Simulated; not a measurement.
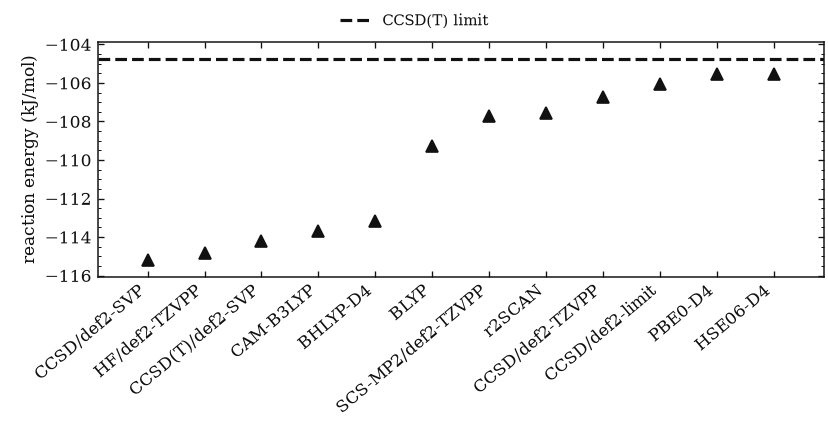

Electronic reaction energy of CH₆B₂O (BCBO) + CH₅N (CN) → CH₆BNO (CNBO) + CH₅B (BC) (SMILES in brackets) at several levels (functionals in def2-TZVPP unless a basis is named), isolated molecules at PBE0-D4 triple-zeta geometries, minima by their frequencies, no zero-point or thermal terms. The line is frozen-core CCSD(T) at the basis limit (MP2 extrapolated from triple and quadruple zeta, plus CCSD(T) less MP2 in a smaller set). No dispersion term is added to CAM-B3LYP, BLYP and r2SCAN. The distance of CCSD/def2-SVP, CCSD(T)/def2-SVP, SCS-MP2/def2-TZVPP and CCSD/def2-TZVPP to the limit includes basis error.

Which level comes closest to the line (CCSD(T) limit), and which misses most?

Answer. Closest HSE06-D4 (−105.5 kJ/mol) and PBE0-D4 (−105.6 kJ/mol), against −104.7 kJ/mol; farthest CCSD/def2-SVP (−115.2 kJ/mol).

Give the values.

Answer.
| level | kJ/mol | less CCSD(T) limit |
| --- | --- | --- |
| CCSD/def2-SVP | −115.2 | −10.5 |
| HF/def2-TZVPP | −114.8 | −10.1 |
| CCSD(T)/def2-SVP | −114.2 | −9.5 |
| CAM-B3LYP | −113.7 | −9.0 |
| BHLYP-D4 | −113.1 | −8.4 |
| BLYP | −109.3 | −4.6 |
| SCS-MP2/def2-TZVPP | −107.7 | −3.0 |
| r2SCAN | −107.5 | −2.8 |
| CCSD/def2-TZVPP | −106.7 | −2.0 |
| CCSD/def2-limit | −106.0 | −1.3 |
| PBE0-D4 | −105.6 | −0.8 |
| HSE06-D4 | −105.5 | −0.8 |
| CCSD(T) limit | −104.7 | 0.0 |

Caveats: one conformer of each flexible molecule.
